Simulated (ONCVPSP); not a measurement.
Strontium (Sr), optimised norm-conserving Vanderbilt (ONCV), made with ONCVPSP 4.0.1 (PBE, scalar-relativistic). Core [Ar] 3d10 4s2, reference 4p6 5s1.75 (charge +0.25). Waves: 5s: rc 3.52 bohr, ncon 3, nbas 7, qcut 2.1 1/bohr, 1 projector; 4p: rc 2.44 bohr, ncon 5, nbas 9, qcut 6.6 1/bohr, 2 projectors, debl 3.5 Ha; d scattering state at 0.15 Ha: rc 2.84 bohr, ncon 4, nbas 8, qcut 4 1/bohr, 2 projectors, debl 2.4 Ha. Local part: polynomial inside 1.76 bohr (lpopt 5, dvloc0 6 Ha). Core correction: Teter function fitted to the true core (icmod 2), fcfact 0.65.

In the d channel the program set the typed energies aside and used -0.094, 2.306 Ha.

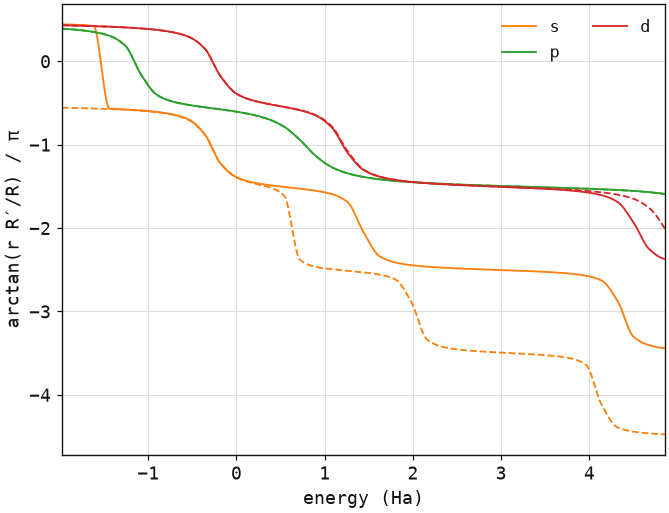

Unwrapped phase arctan(r R′/R) in units of π against energy, all-electron (solid) and pseudo (dashed); the pseudo phase is matched to the all-electron one at the reference energy. Here R(r) is the radial function. A near-vertical step is a level narrower than the spacing of the points behind the curves.

**Over which energies does the pseudo-atom scatter like the all-electron atom (phases within 0.05 rad)?**

s: between about -1.5 and 0.3 Ha; p: over the whole range drawn; d: up to about 1.1 Ha.

**Does the potential have spurious states?**

Going away from the reference energies, the phases part by more than π/2 (or by a further π) in: s at about 0.6 Ha (above its reference energy, pseudo phase lower); s at about 4.2 Ha (above its reference energy, pseudo phase lower); s at about -1.5 Ha (below its reference energy, pseudo phase lower, at the 4s core level, which only the all-electron atom has). Such a step is either a state that only one of the two atoms has or an ordinary level shifted in energy. The separate test gives: no bound ghost flagged; no localised positive-energy state flagged.

The ONCVPSP run behind this needed 5.3 s on one thread (processor not recorded).
